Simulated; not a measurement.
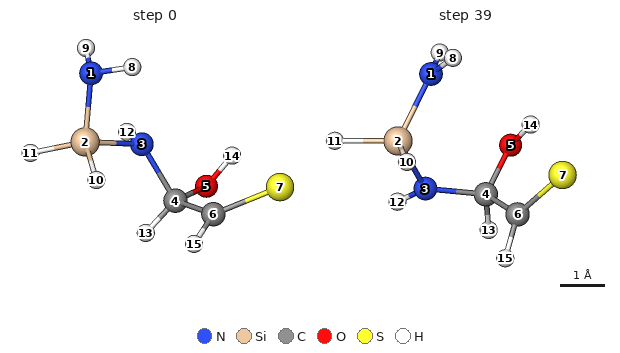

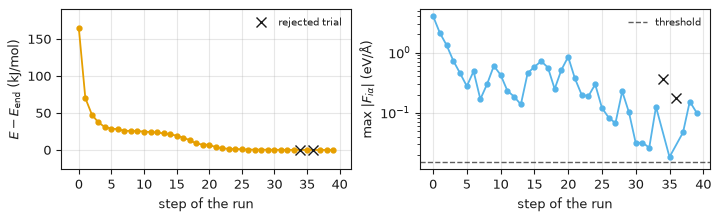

First and last geometry of a relaxation of C₂H₈N₂OSSi, with the history of the run. Style: ball-and-stick. Shown from a free direction.

The run was meant to prepare an end point of a later path (inversion) calculation, from a guessed geometry; whether the relaxed structure still is that end point isn't judged here.

The calculation used RKS B3LYP-D4/def2-SVP.

The input:
```yaml
crystal:
  periodic: [false, false, false]
  atoms:
    - { symbol: "N", position_ang: [-2.4493, 0.3597, 0.6249] }
    - { symbol: Si, position_ang: [-0.9418, 0.5916, 1.2015] }
    - { symbol: "N", position_ang: [-0.186, -0.5019, 0.1772] }
    - { symbol: C, position_ang: [1.3182, -0.4231, -0.1876] }
    - { symbol: O, position_ang: [1.5907, -1.7021, -0.7164] }
    - { symbol: C, position_ang: [1.4746, 0.7218, -1.1864] }
    - { symbol: S, position_ang: [1.2862, 0.5385, -2.8397] }
    - { symbol: H, position_ang: [-2.4341, 0.5945, -0.3954] }
    - { symbol: H, position_ang: [-2.7706, -0.5501, 0.75] }
    - { symbol: H, position_ang: [-0.433, 1.9478, 0.9363] }
    - { symbol: H, position_ang: [-0.8444, 0.1221, 2.6109] }
    - { symbol: H, position_ang: [-0.257, -1.4171, 0.6201] }
    - { symbol: H, position_ang: [1.8398, -0.2278, 0.6689] }
    - { symbol: H, position_ang: [1.039, -1.7675, -1.4993] }
    - { symbol: H, position_ang: [1.7459, 1.6628, -0.7357] }
basis:
  gaussian: { orbitals: def2-SVP }
hamiltonian:
  xc: b3lyp
  dispersion: d4
relax:
  f_tol: 0.015
  max_steps: 40
```

Run as
```bash
dft run input.yaml --threads 2 --pin off --max-ram 3072MiB --backend cpu --events-out ev --progress --plain --runs-dir out
```

### Did the run converge, and what did it change?

The relaxation stopped without meeting its thresholds, so the last structure isn't shown to be converged. It used up its limit of 40 steps. The largest move after the best rigid fit is that of H12, 1.85 Å. By element the largest moves are H 1.85 Å, N 1.20 Å, O 1.04 Å, S 0.85 Å, C 0.23 Å, Si 0.08 Å. Near-neighbour distances that change, for instance: N3–C4 1.550 → 1.451 Å, N1–Si2 1.631 → 1.722 Å, C4–H13 1.022 → 1.106 Å, Si2–N3 1.678 → 1.754 Å. Bond angles that change, for instance: N1–Si2–N3 96.2° → 112.9°, Si2–N1–H8 107.4° → 122.2°, N3–C4–O5 103.3° → 115.3°. Among other motions, groups turn about C4–O5 by about 35°, C4–C6 by about 20°. The energy falls by 164.6 kJ/mol in 37 accepted moves (39 points after the start). Largest force component: 4.1 eV/Å at the start, 0.1 eV/Å at the end. The line search rejected the trial steps at points 34, 36 of the run, counted from 0. Cost: 3.6 min on 2 threads of Arm Neoverse V2, on a shared host, peak memory 0.45 GiB.
